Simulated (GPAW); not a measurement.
## AlClOF: calculation of the molecule and its ions (part 1 of 2)

AlClOF, multiplicity 2, computed with PBEsol/plane waves, UKS, dispersion D4, scalar-relativistic datasets (GPAW 26.7.0).

The run did not end well. The geometry comes from this level: PBE0-D4/def2-TZVP. Figures and captions count atoms from 1; the log counts them from 0 in places.

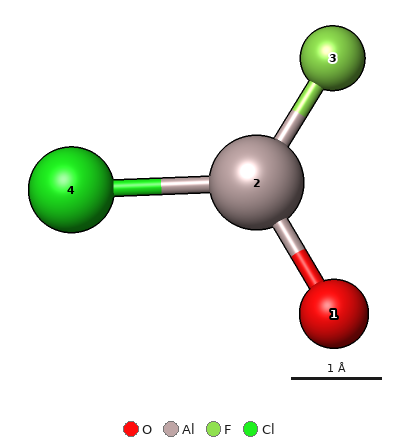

The input geometry (ball-and-stick view, seen at a tilt; atoms are numbered from 1 in the order of the input). Sticks mark near contacts. Bond lengths as drawn: Al–Cl 2.06 Å, Al–F 1.63 Å and Al–O 1.72 Å.

**Input (ipea.py)**
```python
from ase.calculators.mixing import SumCalculator
from ase.io import read
from dftd4.ase import DFTD4
from gpaw import GPAW, PW, setup_paths
from gpaw.atom.configurations import parameters
from gpaw.atom.generator import Generator

system = read("molecule.xyz")
system.set_cell([15.0, 15.0, 15.0])
system.center()
system.pbc = True

for symbol in ["Al", "Cl", "F", "O"]:
    Generator(symbol, xcname="PBEsol", scalarrel=True, nofiles=True, txt=None).run(**parameters[symbol])
setup_paths.insert(0, ".")

energies = {}
for name, charge, unpaired in [("neutral", 0, 1), ("oxidised", 1, 0), ("reduced", -1, 2)]:
    system.set_initial_magnetic_moments([unpaired / len(system)] * len(system))
    calculator = GPAW(mode={"name": "pw", "ecut": 400},
                      charge=charge,
                      symmetry="off",
                      legacy_gpaw=True,
                      maxiter=100,
                      occupations={"name": "fermi-dirac", "width": 0.0, "fixmagmom": unpaired > 0},
                      xc="PBEsol",
                      txt="-")
    system.calc = SumCalculator([DFTD4(method="PBEsol"), calculator])
    energies[name] = system.get_potential_energy()
    print(f'{name:10} {energies[name]:12.5f} eV')

ip = energies["oxidised"] - energies["neutral"]
print(f"Vertical IP: {ip:.3f} eV")
ea = energies["neutral"] - energies["reduced"]
print(f"Vertical EA = {ea:.3f} eV")
```

**File molecule.xyz**
```
4

O      0.993300     0.591700     1.294800
Al     0.061900    -0.095200     0.016700
F      0.278100    -1.671200    -0.348900
Cl    -1.277700     1.114400    -0.982900
```

Launch command:
```bash
python3 -u ipea.py | tee ipea.out
```

**Output**
```
___ ___ ___ _ _ _
 |   |   |_  | | | |
 | | | | | . | | | |
 |__ |  _|___|_____|  26.7.0
 |___|_|

units:  Angstrom and eV
cores:  1
OpenMP: False

Versions:
  Python: 3.12.14
  ASE:    3.29.0
  Numpy:  2.5.5
  Scipy:  1.18.1
  Libxc:  7.0.0

Input parameters:
  maxiter: 100
  mode: {ecut: 400,
         name: pw}
  occupations: {fixmagmom: True,
                name: fermi-dirac,
                width: 0.0}
  symmetry: off
  xc: PBEsol

System changes: positions, numbers, cell, pbc, initial_charges, initial_magmoms

Initialize ...

species:
  O:
    name:    Oxygen
    Z:       8.0
    valence: 6
    core:    2
    charge:  0.0  # [|e|]
    file:    O.PBEsol
    compensation charges:
      type: gauss
      rc: 0.21  # [Å]
      lmax: 2
    cutoffs:
      filter: 1.17  # [Å]
      core: 0.83  # [Å]
    projectors
    | kind |    occ | energy [eV] | rcut [Å] |
    |------|--------|-------------|----------|
    |   2s |  2.000 |     -23.808 |    0.688 |
    |   2p |  4.000 |      -8.972 |    0.598 |
    |    s |        |       3.404 |    0.688 |
    |    p |        |      18.239 |    0.598 |
    |    d |        |       0.000 |    0.619 |

    Using partial waves for O as LCAO basis

  Al:
    name:    Aluminium
    Z:       13.0
    valence: 3
    core:    10
    charge:  0.0  # [|e|]
    file:    Al.PBEsol
    compensation charges:
      type: gauss
      rc: 0.34  # [Å]
      lmax: 2
    cutoffs:
      filter: 1.91  # [Å]
      core: 2.36  # [Å]
    projectors
    | kind |    occ | energy [eV] | rcut [Å] |
    |------|--------|-------------|----------|
    |   3s |  2.000 |      -7.715 |    1.085 |
    |   3p |  1.000 |      -2.689 |    1.085 |
    |    s |        |      19.497 |    1.085 |
    |    p |        |      24.522 |    1.085 |
    |    d |        |       0.000 |    1.085 |

    Using partial waves for Al as LCAO basis

  F:
    name:    Fluorine
    Z:       9.0
    valence: 7
    core:    2
    charge:  0.0  # [|e|]
    file:    F.PBEsol
    compensation charges:
      type: gauss
      rc: 0.20  # [Å]
      lmax: 2
    cutoffs:
      filter: 1.14  # [Å]
      core: 0.74  # [Å]
    projectors
    | kind |    occ | energy [eV] | rcut [Å] |
    |------|--------|-------------|----------|
    |   2s |  2.000 |     -29.719 |    0.635 |
    |   2p |  5.000 |     -11.050 |    0.635 |
    |    s |        |      -2.507 |    0.635 |
    |    p |        |      16.162 |    0.635 |
    |    d |        |       0.000 |    0.635 |

    Using partial waves for F as LCAO basis

  Cl:
    name:    Chlorine
    Z:       17.0
    valence: 7
    core:    10
    charge:  0.0  # [|e|]
    file:    Cl.PBEsol
    compensation charges:
      type: gauss
      rc: 0.25  # [Å]
      lmax: 2
    cutoffs:
      filter: 1.40  # [Å]
      core: 1.49  # [Å]
    projectors
    | kind |    occ | energy [eV] | rcut [Å] |
    |------|--------|-------------|----------|
    |   3s |  2.000 |     -20.615 |    0.794 |
    |   3p |  5.000 |      -8.561 |    0.794 |
    |    s |        |       6.597 |    0.794 |
    |    p |        |      18.651 |    0.794 |
    |    d |        |       0.000 |    0.794 |

    Using partial waves for Cl as LCAO basis

Reference energy: -23866.211998  # eV

Spin-polarized calculation.
Initial magnetic moment: 1.000000

Convergence criteria:
 Maximum [total energy] change in last 3 cyles: 0.0005 eV / valence electron
 Maximum integral of absolute [dens]ity change: 0.0001 electrons / valence electron
 Maximum integral of absolute [eigenst]ate change: 4e-08 eV^2 / valence electron
 Maximum number of scf [iter]ations: 100
 (Square brackets indicate name in SCF output, whereas a 'c' in
 the SCF output indicates the quantity has converged.)

Symmetries present (total): 1

  ( 1  0  0)
  ( 0  1  0)
  ( 0  0  1)

1 k-point (Gamma)
1 k-point in the irreducible part of the Brillouin zone
       k-points in crystal coordinates                weights
   0:     0.00000000    0.00000000    0.00000000          1/1

Wave functions: Plane wave expansion
  Cutoff energy: 400.000 eV
  Number of coefficients: 61445 (reduced to 30723)
  Pulay-stress correction: 0.000000 eV/Ang^3 (de/decut=0.000000)
  Using FFTW library
  ScaLapack parameters: grid=1x1, blocksize=None
  Wavefunction extrapolation:
    Improved wavefunction reuse through dual PAW basis

Occupation numbers: Fixed magnetic moment: 1.000
# Zero width

Eigensolver
   Davidson(niter=2)

Densities:
  Coarse grid: 70*70*70 grid
  Fine grid: 140*140*140 grid
  Total Charge: 0.000000

Density mixing:
  Method: fullspin
  Backend: msr1
  Linear mixing parameter: 0.05
  old densities: 10
  Width of damping distribution: 1.1
  Damping of long wavelength oscillations: 20

Hamiltonian:
  XC and Coulomb potentials evaluated on a 140*140*140 grid
  Using the PBEsol Exchange-Correlation functional
  External potential:
    NoExternalPotential

XC parameters: PBEsol with 2 nearest neighbor stencil

Memory estimate:
  Process memory now: 273.01 MiB
  Calculator: 368.52 MiB
    Density: 258.37 MiB
      Arrays: 91.59 MiB
      Localized functions: 114.45 MiB
      Mixer: 52.34 MiB
    Hamiltonian: 71.35 MiB
      Arrays: 68.04 MiB
      XC: 0.00 MiB
      Poisson: 0.00 MiB
      vbar: 3.31 MiB
    Wavefunctions: 38.80 MiB
      Arrays psit_nG: 15.00 MiB
      Eigensolver: 9.86 MiB
      Projections: 0.01 MiB
      Projectors: 6.80 MiB
      PW-descriptor: 7.12 MiB

Total number of cores used: 1

Number of atoms: 4
Number of atomic orbitals: 16
Number of bands in calculation: 16
Number of valence electrons: 23
Bands to converge: occupied

... initialized

Initializing position-dependent things.

Density initialized from atomic densities
Creating initial wave functions:
  16 bands from LCAO basis set

          .------------------------------------.
         /|                                    |
        / |                                    |
       /  |                                    |
      /   |                                    |
     /    |                                    |
    /     |                                    |
   /      |                                    |
  /       |                                    |
 *        |                                    |
 |        |                                    |
 |        |                                    |
 |        |                O                   |
 |        |                                    |
 |        |           Cl Al                    |
 |        |             F                      |
 |        |                                    |
 |        |                                    |
 |        .------------------------------------.
 |       /                                    /
 |      /                                    /
 |     /                                    /
 |    /                                    /
 |   /                                    /
 |  /                                    /
 | /                                    /
 |/                                    /
 *------------------------------------*

Atomic positions and initial magnetic moments

Positions:
   0 O      8.635500    8.370100    8.638850    ( 0.0000,  0.0000,  0.2500)
   1 Al     7.704100    7.683200    7.360750    ( 0.0000,  0.0000,  0.2500)
   2 F      7.920300    6.107200    6.995150    ( 0.0000,  0.0000,  0.2500)
   3 Cl     6.364500    8.892800    6.361150    ( 0.0000,  0.0000,  0.2500)

Unit cell:
           periodic     x           y           z      points  spacing
  1. axis:    yes   15.000000    0.000000    0.000000    70     0.2143
  2. axis:    yes    0.000000   15.000000    0.000000    70     0.2143
  3. axis:    yes    0.000000    0.000000   15.000000    70     0.2143

  Lengths:  15.000000  15.000000  15.000000
  Angles:   90.000000  90.000000  90.000000

Effective grid spacing dv^(1/3) = 0.2143

iter:   1 00:00:15   -17.275343                   +0.9891
iter:   2 00:00:24   -16.221739   -1.55  -0.79    +0.9896
iter:   3 00:00:34   -15.801369   -1.96  -0.91    +0.9907
iter:   4 00:00:43   -15.493526   -1.33  -0.95    +0.9937
iter:   5 00:00:54   -15.712746   -1.53  -1.15    +0.9974
iter:   6 00:01:05   -15.647158   -1.47  -1.42    +1.0000
iter:   7 00:01:14   -15.638844   -3.12  -1.83    +1.0000
iter:   8 00:01:24   -15.639469c  -2.69  -1.95    +1.0002
iter:   9 00:01:34   -15.633580c  -3.02  -2.11    +1.0000
iter:  10 00:01:44   -15.631795c  -3.54  -2.24    +1.0000
iter:  11 00:01:55   -15.630739c  -4.39  -2.52    +1.0000
iter:  12 00:02:05   -15.630644c  -3.10  -2.60    +1.0000
iter:  13 00:02:16   -15.629779c  -4.08  -2.55    +1.0000
iter:  14 00:02:27   -15.629757c  -4.73  -3.18    +1.0000
iter:  15 00:02:38   -15.629749c  -5.72  -3.56    +1.0000
iter:  16 00:02:49   -15.629749c  -6.33  -3.82    +1.0000
iter:  17 00:02:59   -15.629749c  -7.19  -4.12c   +1.0000
iter:  18 00:03:10   -15.629749c  -8.20c -4.68c   +1.0000

Converged after 18 iterations.

Dipole moment: (-0.128836, 0.039819, -0.126894) |e|*Ang

Total magnetic moment: (0.000000, 0.000000, 1.000001)
Local magnetic moments:
   0 O  ( 0.000000,  0.000000,  0.512745)
   1 Al ( 0.000000,  0.000000, -0.008438)
   2 F  ( 0.000000,  0.000000,  0.011464)
   3 Cl ( 0.000000,  0.000000,  0.024017)

Energy contributions relative to reference atoms: (reference = -23866.211998)

Kinetic:         +9.865670
Potential:       -6.944848
External:        +0.000000
XC:             -18.675046
Entropy (-ST):   +0.000000
Local:           +0.124475
SIC:             +0.000000
--------------------------
Free energy:    -15.629749
Extrapolated:   -15.629749

Spin contamination: 0.042593 electrons
                   Up                     Down
 Band  Eigenvalues  Occupancy  Eigenvalues  Occupancy
    0    -29.28017    1.00000    -29.25551    1.00000
    1    -24.42056    1.00000    -22.89602    1.00000
    2    -20.96212    1.00000    -20.90780    1.00000
    3    -11.79145    1.00000    -11.73975    1.00000
    4    -10.65468    1.00000    -10.45714    1.00000
    5    -10.26495    1.00000    -10.25164    1.00000
    6    -10.21899    1.00000    -10.10567    1.00000
    7     -9.73068    1.00000     -8.79389    1.00000
    8     -9.23028    1.00000     -8.73487    1.00000
    9     -8.79280    1.00000     -8.48710    1.00000
   10     -8.52545    1.00000     -7.68829    1.00000
   11     -8.27872    1.00000     -6.88184    0.00000
   12     -2.14062    0.00000     -2.08783    0.00000
   13     -1.11146    0.00000     -1.09547    0.00000
   14     -0.02537    0.00000     -0.01979    0.00000
   15      0.35815    0.00000      0.38260    0.00000

Fermi levels: -4.51123, -7.28507

neutral       -15.65694 eV

  ___ ___ ___ _ _ _
 |   |   |_  | | | |
 | | | | | . | | | |
 |__ |  _|___|_____|  26.7.0
 |___|_|

units:  Angstrom and eV
cores:  1
OpenMP: False

Versions:
  Python: 3.12.14
  ASE:    3.29.0
  Numpy:  2.5.5
  Scipy:  1.18.1
  Libxc:  7.0.0

Input parameters:
  charge: 1
  maxiter: 100
  mode: {ecut: 400,
         name: pw}
  occupations: {fixmagmom: False,
                name: fermi-dirac,
                width: 0.0}
  symmetry: off
  xc: PBEsol

Timing:                              incl.     excl.
```

The GPAW run behind this (4 atoms in its input) lasted 12 min of wall time on one thread of Intel Xeon at 2.5 GHz (Skylake/Cascade Lake). The host was shared with other jobs, which can slow a run.
